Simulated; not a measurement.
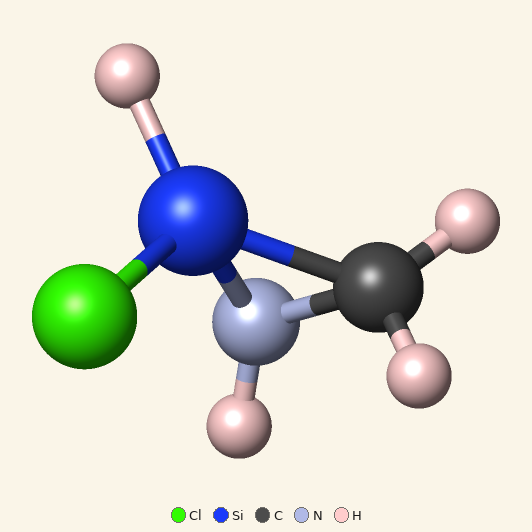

Simulated data, not a measurement (program: the program).

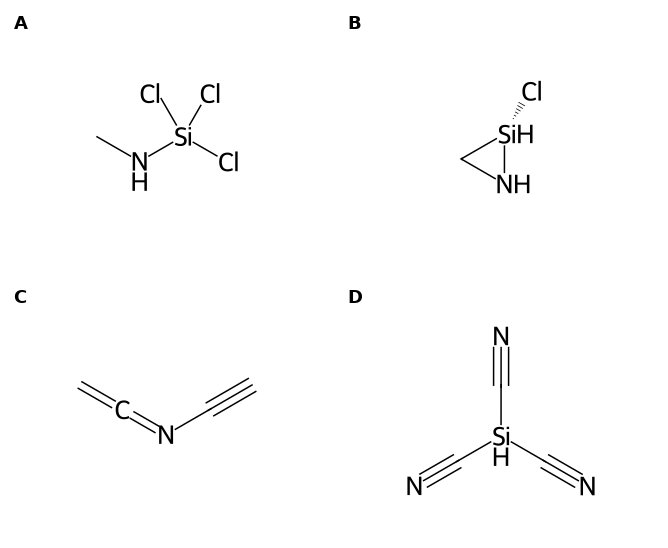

> Which structural formula matches the 3D model?

B, `Cl[Si@H]1CN1`.

Cost: 4 timed runs behind this (inputs of 8 to 10 atoms) needed 4.7 to 29 s of wall time each, on 2 to 8 threads of various Arm Neoverse and Intel Xeon processors. The hosts were shared, and the program was a development build.
